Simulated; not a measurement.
# InSe/InSe (GaSe type bilayer): band gap by G0W0 on PBEsol

How far does one-shot GW move the PBEsol gap of InSe/InSe (GaSe type bilayer)?

Main program and level: unnamed code; PBEsol, then G0W0 on it, plane waves, PAW.

## Step 1: Set-up

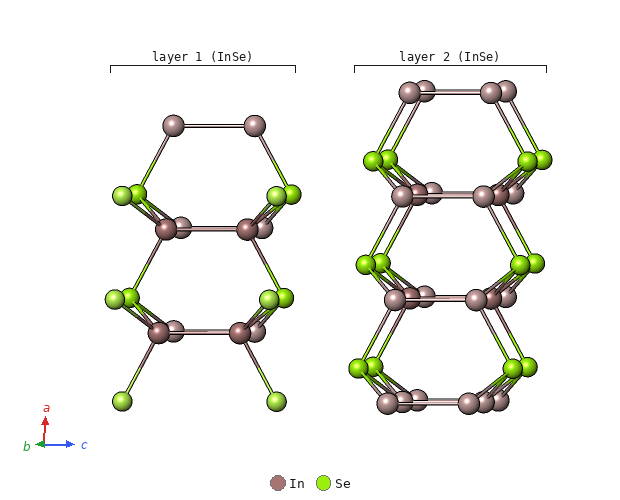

The cell as given, from the side, with the c axis across the page (indium brown, selenium green). 2×1×1 cells are drawn. Some periodic images of atoms are drawn too.

The cell holds 8 atoms: 4 In and 4 Se. Cell: a = 4.090 Å, b = 4.090 Å, c = 54.800 Å, α = 90.0°, β = 90.0°, γ = 120.0°. It derives from In1Se1. Regions: layer 1 (InSe), 4 atoms (2 In and 2 Se); layer 2 (InSe), 4 atoms (2 In and 2 Se). Vacuum lies along c.

The start is a generated structure, not a measured one. At the settings of the band run the largest force is still 0.06 eV/Å. The Coulomb interaction is cut off across the vacuum.

The logs state that the PAW files were generated under PBE.

## Step 2: Relaxing the structure

The structure is relaxed first.

This step: DFT, PBEsol-D3(BJ), plane waves, PAW; PAW set soft_1.

input.yaml

```yaml
crystal:
  lattice:
    - [4.09, 0.0, 0.0]
    - [-2.045, 3.5420439015, 0.0]
    - [0.0, 0.0, 54.8]
  atoms:
    - { symbol: In, position: [0.3333333333, 0.6666666667, 0.448540146] }
    - { symbol: In, position: [0.3333333333, 0.6666666667, 0.3970802919] }
    - { symbol: Se, position: [0.6666666667, 0.3333333333, 0.4717153284] }
    - { symbol: Se, position: [0.6666666667, 0.3333333333, 0.3739051095] }
    - { symbol: In, position: [0.6666666667, 0.3333333333, 0.6029197081] }
    - { symbol: In, position: [0.6666666667, 0.3333333333, 0.551459854] }
    - { symbol: Se, position: [0.0, 0.0, 0.6260948905] }
    - { symbol: Se, position: [0.0, 0.0, 0.5282846716] }
  periodic: [true, true, false]
kpoints:
  mp_grid: { grid: [6, 6, 1] }
hamiltonian:
  xc: pbesol
  dispersion: d3bj
  pseudopotentials: { kind: paw, paw: { folder: soft_1 }, xc_functional: pbe }
scf:
  occupations: { method: fermi_dirac, width: 0.02 }
relax:
  f_tol: 0.01
  max_steps: 100
  cell: {}
```

Launch:

```sh
$ dft run input.yaml --threads 2 --pin off --max-ram 92160MiB --backend cuda --events-out ev --progress --plain --runs-dir out --devices 1 --max-vram 13GiB
```

Numbers of over 12 decimals in the logs are rounded to 6 here.

What it wrote:

```text
GPUs: using 1 of 1 available (devices: 1).
Engine: dft, x86_64-unknown-linux-gnu
Pseudopotentials: kind: paw
Pseudopotential: In, paw, valence charge 13, recommended cutoff 420 eV (normal), soft_1/In.paw
Pseudopotential: Se, paw, valence charge 16, recommended cutoff 420 eV (normal), soft_1/Se.paw
Functional definition: PBEsol
  exchange = pbesol_x
  correlation = pbesol_c
device memory: the entry about to start is reckoned to put 4.2 GiB on a device that reports 48.3 GiB free (of which the cap on the GPU budget leaves the run 13.0 GiB)
GPU FFT provider: cuFFT
GPU libraries: cuBLAS 13.8.2, cuFFT 12.4.0, cuSOLVER 12.3.4
Crystal: 8 atoms, lattice volume = 793.885 Å³
Basis set: ecut = 420 eV, 15423 PW (Γ), exchange–correlation on 60×60×750 points (8 copies of the dense FFT grid, shifted against one another)
Bands: 70, of which v1, the nominal top of the filled ones, is band 58 counted from 1 (57 counted from 0)
Symmetry: 6 space group operations
Space group: P3m1 (ITA 156), of the structure as read, at distance tolerance 9.3e-5 Å
k-points: 7 of 36 (time reversal used)
Non-local potential: In, projectors of the file, l = 0: 2, l = 1: 2, l = 2: 2, l = 3: 1
Non-local potential: Se, projectors of the file, l = 0: 2, l = 1: 2, l = 2: 3, l = 3: 1
PAW form: soft (Blöchl's): semilocal exchange-correlation on the pseudo side does not see the compensation charge
PAW frozen core: In, regenerated for the run's functional, and the local potential with it (the file was generated under x = pbe(κ = 0.804, μ = 0.219515), c = pbe(β = 0.066725))
PAW frozen core: Se, regenerated for the run's functional, and the local potential with it (the file was generated under x = pbe(κ = 0.804, μ = 0.219515), c = pbe(β = 0.066725))
PAW one-centre angular grid: In, 590 points (default); XC on 64 Gauss nodes
PAW one-centre angular grid: Se, 590 points (default); XC on 64 Gauss nodes
Initial density: superposition of atomic densities (neutral atoms: chi_scale 0, normalization atom)
Initial wavefunctions: pseudopotential atomic-orbital guess
GPU buffer pool allocated for 337500 grid points (all kernels)
GPU transforms: local potential and band sums: pruned to the plane-wave sphere, on 27×27×375
Functional: x = pbesol(κ = 0.804, μ = 0.123457), c = pbesol(β = 0.046)
SCF iter   1: F=—  HF=-43805.286442 eV  |F-HF|=—  |Δ(HF+E_count)|=         —  Δρ=1.54e-2  dr2=3.61e0  ethr=3.10e-3  ⟨swp⟩=10.7  Hψ=2434  notcnv=0  defer=2
preconditioner: auto → Resta (q_TF=auto, 1.980 Å⁻¹)  ε∞=1.7  [insulator: Δε(μ)=1.029 eV  Ē_g=13.388 eV  σ=0.020 eV  W_gap=1.00  n_scr=124 (ndim 8)  ℏωp=11.5 eV  f_vac=0.682  D(μ)=0.00/eV (n_scr^D=0)  ε∞_Penn≈1.7  vacuum switching on, ρ_ref=1.3e-2 e/Å³]
SCF iter   2: F=—  HF=-43804.489969 eV  |F-HF|=—  |Δ(HF+E_count)|=   7.96e-1  Δρ=7.81e-3  dr2=1.00e0  ethr=3.10e-3  ⟨swp⟩=4.6  Hψ=915  notcnv=0  defer=50
SCF iter   3: F=—  HF=-43804.364896 eV  |F-HF|=—  |Δ(HF+E_count)|=   1.25e-1  Δρ=4.43e-3  dr2=2.35e-1  ethr=8.63e-4  ⟨swp⟩=3.6  Hψ=806  notcnv=0  defer=48
SCF iter   4: F=—  HF=-43804.339061 eV  |F-HF|=—  |Δ(HF+E_count)|=   2.58e-2  Δρ=1.86e-3  dr2=3.71e-2  ethr=2.02e-4  ⟨swp⟩=3.0  Hψ=767  notcnv=0  defer=48
SCF iter   5: F=—  HF=-43804.340765 eV  |F-HF|=—  |Δ(HF+E_count)|=   1.70e-3  Δρ=7.71e-4  dr2=5.72e-2  ethr=3.20e-5  ⟨swp⟩=3.4  Hψ=764  notcnv=0  defer=48
SCF iter   6: F=—  HF=-43804.335536 eV  |F-HF|=—  |Δ(HF+E_count)|=   5.23e-3  Δρ=2.64e-4  dr2=6.00e-4  ethr=3.20e-5  ⟨swp⟩=2.1  Hψ=586  notcnv=0  defer=48
SCF iter   7: F=—  HF=-43804.335512 eV  |F-HF|=—  |Δ(HF+E_count)|=   2.38e-5  Δρ=1.42e-4  dr2=6.37e-4  ethr=5.17e-7  ⟨swp⟩=3.0  Hψ=1052  notcnv=0  defer=48
SCF iter   8: F=—  HF=-43804.335684 eV  |F-HF|=—  |Δ(HF+E_count)|=   1.72e-4  Δρ=9.51e-5  dr2=5.29e-4  ethr=5.17e-7  ⟨swp⟩=2.3  Hψ=596  notcnv=0  defer=48
SCF iter   9: F=—  HF=-43804.335770 eV  |F-HF|=—  |Δ(HF+E_count)|=   8.60e-5  Δρ=4.11e-5  dr2=4.86e-5  ethr=4.56e-7  ⟨swp⟩=1.9  Hψ=502  notcnv=0  defer=48
SCF iter  10: F=—  HF=-43804.335897 eV  |F-HF|=—  |Δ(HF+E_count)|=   1.28e-4  Δρ=1.25e-5  dr2=2.60e-6  ethr=4.19e-8  ⟨swp⟩=2.9  Hψ=848  notcnv=0  defer=48
SCF iter  11: F=—  HF=-43804.335898 eV  |F-HF|=—  |Δ(HF+E_count)|=   2.94e-7  Δρ=4.92e-6  dr2=1.16e-6  ethr=2.24e-9  ⟨swp⟩=2.7  Hψ=894  notcnv=0  defer=48
SCF iter  12: F=—  HF=-43804.335898 eV  |F-HF|=—  |Δ(HF+E_count)|=   8.91e-8  Δρ=2.51e-6  dr2=1.37e-7  ethr=9.98e-10  ⟨swp⟩=2.6  Hψ=733  notcnv=0  defer=48
SCF iter  13: F=-43804.335898 eV  HF=-43804.335898 eV  |F-HF|=2.36e-9  |Δ(HF+E_count)|=   7.29e-9  Δρ=1.11e-6  dr2=1.04e-8  ethr=8.62e-11  ⟨swp⟩=5.3  Hψ=1856  notcnv=0
SCF 1 converged in 13 iterations: F = -43804.335898 eV  dr2 = 1.04e-8
  greatest PAW one-centre occupation: 1.000 electrons in one spin orbital (limit 2), on the Se atom at site 2 (counted from 0), in its partial waves of l = 2
relax step   1: F+E_penalty+E_count = -43804.33589755 eV  Δ(F+E_penalty+E_count) = +0.000e0 eV  max|allowed force component| = 3.095e-1 eV/Å  Δτ_max = 0.0000 Å  P = -5.889 N/m  Ω = 793.885 Å³  fix = [c, alpha, beta]  reactions: c +0.000 N/m  (13 SCF iters, dr2 threshold 1.00e-7 eV, accepted)
[...]
relax step   2: F+E_penalty+E_count = -43804.47569927 eV  Δ(F+E_penalty+E_count) = -1.398e-1 eV  max|allowed force component| = 3.239e-1 eV/Å  Δτ_max = 0.1912 Å  P = +0.512 N/m  Ω = 748.649 Å³  energy of the carried Pulay correction = +1.272e-3 eV  fix = [c, alpha, beta]  reactions: c +0.000 N/m  (10 SCF iters, dr2 threshold 8.00e-7 eV, accepted)
[...]
relax step   3: F+E_penalty+E_count = -43804.54853972 eV  Δ(F+E_penalty+E_count) = -7.284e-2 eV  max|allowed force component| = 1.830e-1 eV/Å  Δτ_max = 0.1917 Å  P = -0.067 N/m  Ω = 736.594 Å³  energy of the carried Pulay correction = +1.632e-3 eV  fix = [c, alpha, beta]  reactions: c -0.000 N/m  (9 SCF iters, dr2 threshold 8.00e-7 eV, accepted)
[...]
relax step   4: F+E_penalty+E_count = -43804.55314775 eV  Δ(F+E_penalty+E_count) = -4.608e-3 eV  max|allowed force component| = 6.849e-2 eV/Å  Δτ_max = 0.0967 Å  P = -0.418 N/m  Ω = 751.046 Å³  energy of the carried Pulay correction = +1.201e-3 eV  fix = [c, alpha, beta]  reactions: c -0.000 N/m  (9 SCF iters, dr2 threshold 8.00e-7 eV, accepted)
[...]
relax step   5: F+E_penalty+E_count = -43804.55736122 eV  Δ(F+E_penalty+E_count) = -4.213e-3 eV  max|allowed force component| = 1.084e-2 eV/Å  Δτ_max = 0.0684 Å  P = -0.114 N/m  Ω = 743.736 Å³  energy of the carried Pulay correction = +1.417e-3 eV  fix = [c, alpha, beta]  reactions: c -0.000 N/m  (10 SCF iters, dr2 threshold 2.93e-7 eV, accepted)
[...]
relax step   6: F+E_penalty+E_count = -43804.55766116 eV  Δ(F+E_penalty+E_count) = -2.999e-4 eV  max|allowed force component| = 2.967e-3 eV/Å  Δτ_max = 0.0113 Å  P = -0.016 N/m  Ω = 743.150 Å³  energy of the carried Pulay correction = +1.435e-3 eV  fix = [c, alpha, beta]  reactions: c -0.000 N/m  (10 SCF iters, dr2 threshold 7.35e-9 eV, accepted)
[...]
relax step   7: F+E_penalty+E_count = -43804.55630917 eV  Δ(F+E_penalty+E_count) = +1.352e-3 eV  max|allowed force component| = 2.875e-3 eV/Å  Δτ_max = 0.0000 Å  P = -0.020 N/m  Ω = 743.150 Å³  fix = [c, alpha, beta]  reactions: c -0.000 N/m  stress off target by 2.03e-2 N/m on what of the cell is left free  SCF on the basis re-selected at this cell (its energy is not comparable with the rows above)  (9 SCF iters)
basis re-selected at this cell: Δ(F+E_penalty+E_count) = +1.352e-3 eV, ΔP = -0.004 N/m vs the last step (what re-selecting the basis moved, of the pressure what is left beyond the Pulay correction that the steps carried, after the strain that the cell walked since its last selection, with what the two solves' SCF thresholds leave and, on support functions, any second-order correction that the steps lacked; it is no measure of the basis error at this ecutwfc). The dense FFT grid was sized anew with the basis: this SCF ran on 27×27×375 points, the steps before it on 30×30×375, so part of this shift can come from that change (see relax.cell in the input reference). [rest of the remark cut]
SCF converged after 9 iterations
Free energy (F): -43804.556309 eV
Harris-Foulkes:  -43804.556309 eV  (|F-HF|=4.66e-10)
Internal energy: -43804.556309 eV  (E = F + TS)
E sigma→0 (E₀):  -43804.556309 eV
Fermi energy:    -5.037541 eV
--- Per-component energies (eV) ---
  E_band       = -3277.556970
  E_kinetic    = 1320.145924
  E_local      = -767551.163167  (includes V_loc(G=0)·N_el)
  E_nonlocal   = -96.646375
  E_hartree    = 382818.583811
  E_xc         = -904.812168
  E_vxc        = -719.485249  (∫ρ·V_xc dr)
  E_paw        = -24898.024831  (= ΣΔE_a)
  E_vpaw       = -1867.574370  (= ΣTr[D̂ρ^β])
  E_aug_tail   = -0.000910  (compensation charges beyond the density's cutoff)
  E_ewald      = 365504.441599
  E_disp       = -2.057614  (pairwise vdW)
  E_core_change = 4.977421  (= ΣΔE_core)
  E_smearing   = -0.000000  (= −TS)
  E_closure    = 0.000000  (closes the sum)
  Σ components = -43804.556309   (vs F -43804.556309, Δ=0.00e0)
--- Forces (eV/Å), atoms counted from 1 ---
  atom   1  In     0.00000000    -0.00000000    -0.00243897
  atom   2  In     0.00000000    -0.00000000     0.00123750
  atom   3  Se     0.00000000     0.00000000     0.00244995
  atom   4  Se     0.00000000     0.00000000     0.00287506
  atom   5  In    -0.00000000    -0.00000000    -0.00082670
  atom   6  In     0.00000000    -0.00000000     0.00238654
  atom   7  Se    -0.00000000     0.00000000    -0.00284898
  atom   8  Se    -0.00000000     0.00000000    -0.00283422
  max |Σ_I F_I| component: 1.76e-7 eV/Å
--- 2D stress c σ (N/m, compression-positive) ---
       -0.020303       0.000000      -0.000000
       -0.000000      -0.020303      -0.000000
       -0.000000      -0.000000      -0.000000
  P = ½ c Tr σ = -0.0203 N/m
--- Band table (eV; the first three rows and the last of 7) ---
  k-point 0: bands = [... 54 lower, -6.3407, -6.2689, -6.2689, -5.6995, -4.4681, -3.6734, -3.0619, -2.9438, ... 8 higher]
  k-point 1: bands = [... 54 lower, -6.6504, -6.5258, -6.2196, -5.6430, -3.3846, -3.1226, -2.4537, -2.3439, ... 8 higher]
  k-point 2: bands = [... 54 lower, -7.1688, -6.9995, -6.4937, -6.2923, -3.7210, -3.4768, -3.2798, -3.0240, ... 8 higher]
  k-point 6: bands = [... 54 lower, -7.4942, -7.3386, -7.1524, -6.9216, -3.6496, -3.5263, -2.7707, -2.7267, ... 8 higher]
  ° read free of the cell's end (the report's vacuum.weakly_bound_levels)
--- Relaxed structure (6 steps of the walk, 6 accepted, 1 SCFs on fresh bases) ---
  F+E_penalty+E_count = -43804.55630917 eV   max|allowed force component| = 2.875e-3 eV/Å   (the final SCF, on the basis selected at the relaxed cell)
  cell:  # Å, volume = 743.1496 Å³
    - [3.957150, -9.83286035888511e-18, 0]
    - [-1.978575, 3.426993, 0]
    - [0, 0, 54.8]
  atoms:
    - { symbol: In, position: [0.333333, 0.666667, 0.451298] }
    - { symbol: In, position: [0.333333, 0.666667, 0.401076] }
    - { symbol: Se, position: [0.666667, 0.333333, 0.474849] }
    - { symbol: Se, position: [0.666667, 0.333333, 0.377423] }
    - { symbol: In, position: [0.666667, 0.333333, 0.598934] }
    - { symbol: In, position: [0.666667, 0.333333, 0.548708] }
    - { symbol: Se, position: [-2.312964634743449e-17, -1.850371707600889e-17, 0.622585] }
    - { symbol: Se, position: [-2.312964634743449e-17, -1.850371707600889e-17, 0.525127] }
```

Wall time 27 s (1 × NVIDIA H100 80GB HBM3 (shared by 6 runs) with 2 threads of AMD EPYC 7R13 (Zen 3), shared host); peak memory 1.1 GiB.

Step by step:

| step | energy less that of the first step (eV) | largest force component (eV/Å) | volume (Å³) |
| --- | --- | --- | --- |
| 1 | 0.0000 | 0.3095 | 793.89 |
| 2 | -0.1398 | 0.3239 | 748.65 |
| 3 | -0.2126 | 0.1830 | 736.59 |
| 4 | -0.2173 | 0.0685 | 751.05 |
| 5 | -0.2215 | 0.0108 | 743.74 |
| 6 | -0.2218 | 0.0030 | 743.15 |
| 7* | -0.2204 | 0.0029 | 743.15 |

Relaxation steps marked * repeat the geometry before them on a plane-wave basis chosen anew for their cell, so energy and pressure can jump there.

The run keeps the 6 symmetry operations that it works with, so distortions that break them were not tested.

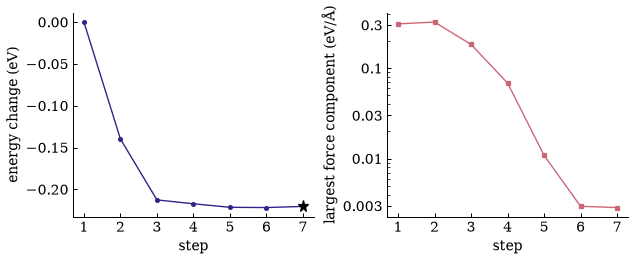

Energy and largest force along the relaxation. Stars mark steps on a basis chosen anew.

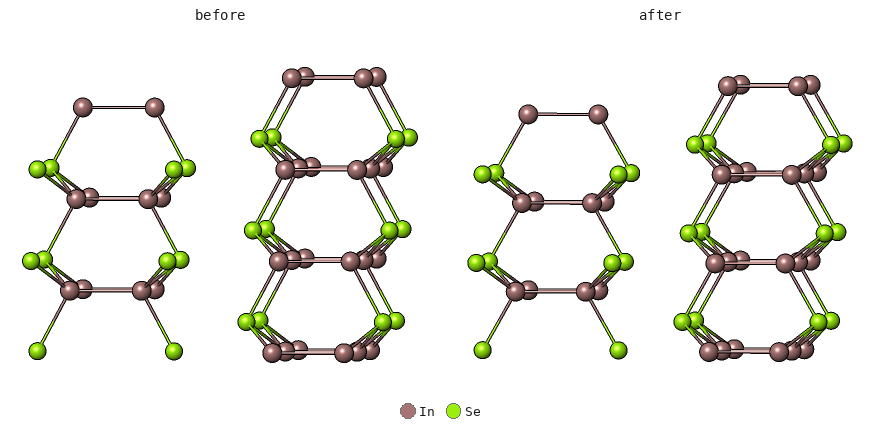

The structure before and after the relaxation, drawn at the same scale.

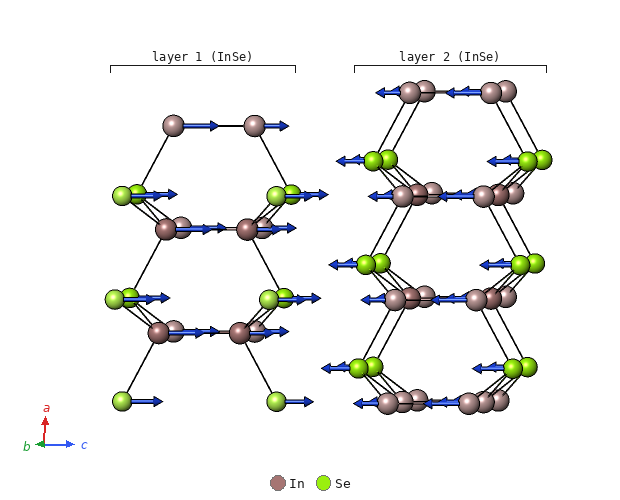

Displacements in the relaxation, exaggerated, measured against the changing cell; the longest in the cell stands for 0.22 Å. 2×1×1 cells are drawn. Some periodic images of atoms are drawn too.

| cell as run | before | after | change |
| --- | --- | --- | --- |
| a (Å) | 4.090 | 3.957 | -3.2 % |
| b (Å) | 4.090 | 3.957 | -3.2 % |

The atoms that moved most (Å, along periodic axes as changes of fractional coordinates times the final cell, across vacuum about the mean position):

| atom | dx | dy | dz | length |
| --- | --- | --- | --- | --- |
| In2 | 0.000 | 0.000 | 0.219 | 0.219 |
| In5 | 0.000 | 0.000 | -0.218 | 0.218 |
| Se4 | 0.000 | 0.000 | 0.193 | 0.193 |
| Se7 | 0.000 | 0.000 | -0.192 | 0.192 |
| Se8 | 0.000 | 0.000 | -0.173 | 0.173 |
| Se3 | 0.000 | 0.000 | 0.172 | 0.172 |
| In1 | 0.000 | 0.000 | 0.151 | 0.151 |
| In6 | 0.000 | 0.000 | -0.151 | 0.151 |

The relaxed structure:

```cif
data_structure
_symmetry_space_group_name_H-M 'P 1'
_symmetry_Int_Tables_number 1
_cell_length_a 3.9572
_cell_length_b 3.9572
_cell_length_c 54.8000
_cell_angle_alpha 90.000
_cell_angle_beta 90.000
_cell_angle_gamma 120.000
_cell_volume 743.15
loop_
_atom_site_label
_atom_site_type_symbol
_atom_site_fract_x
_atom_site_fract_y
_atom_site_fract_z
_atom_site_occupancy
In1 In 0.33333 0.66667 0.45130 1
In2 In 0.33333 0.66667 0.40108 1
Se3 Se 0.66667 0.33333 0.47485 1
Se4 Se 0.66667 0.33333 0.37742 1
In5 In 0.66667 0.33333 0.59893 1
In6 In 0.66667 0.33333 0.54871 1
Se7 Se 0.00000 0.00000 0.62259 1
Se8 Se 0.00000 0.00000 0.52513 1
```

The program's warnings for this run: band table not solved further.

[end of part 1 of 3]

[Paths, hosts, dates, memory and timing lines, banners, echoed tables and standing remarks are left out of the program output.]

[Logs are printed without paths, hosts, clocks, repeated set-up lines and the standing remarks that a program may print on its own settings, such as how far it seeks lower states.]

[Runs of the session that timed out or met a known fault of the program may be left out.]

[Cells called generated may have been cut or substituted from an entry of the Crystallography Open Database or the Materials Project.]

[Hosts, paths, dates, database ids (printed as entryN), source tags and the programs' standing remarks are cut or masked in the printed files.]
